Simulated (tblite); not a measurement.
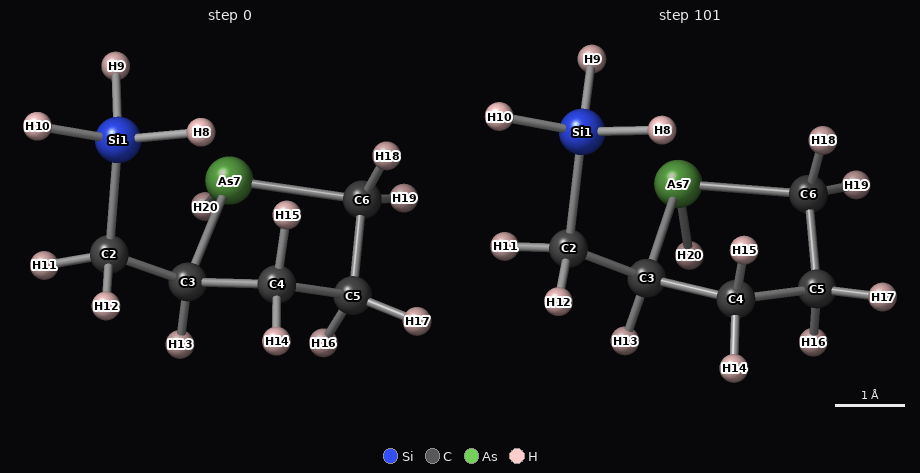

The structure of C5H13AsSi before (left) and after (right) a relaxation, at one scale.

Style: ball-and-stick. Shown at a tilt.

Method: tblite 0.8.0, GFN2-xTB geometry optimisation, gas phase. 

Summarise the run.

Over 101 geometry steps the energy falls by 107.0 kJ/mol. H20 moves most after the best rigid fit: 0.81 Å. By element the largest moves are H 0.81 Å, As 0.29 Å, C 0.25 Å, Si 0.16 Å. Near-neighbour distances that change, for instance: Si1–As7 3.337 → 3.554 Å, Si1–C2 1.847 → 1.904 Å, As7–H20 1.571 → 1.519 Å, C2–C3 1.477 → 1.528 Å. Bond angles that change, for instance: C6–As7–H20 110.8° → 93.1°, C3–As7–H20 109.2° → 93.6°, C4–C3–As7 95.3° → 106.8°. Among other motions, torsion angles change about C4–C5 by about 25°, C3–C4 by about 20°.

The GFN2-xTB geometry optimisation behind this (20 atoms in its input) needed 0.47 s (wall time) on one thread of AMD EPYC 9R45, with a peak memory of 0.18 GiB. The host was shared with other jobs.
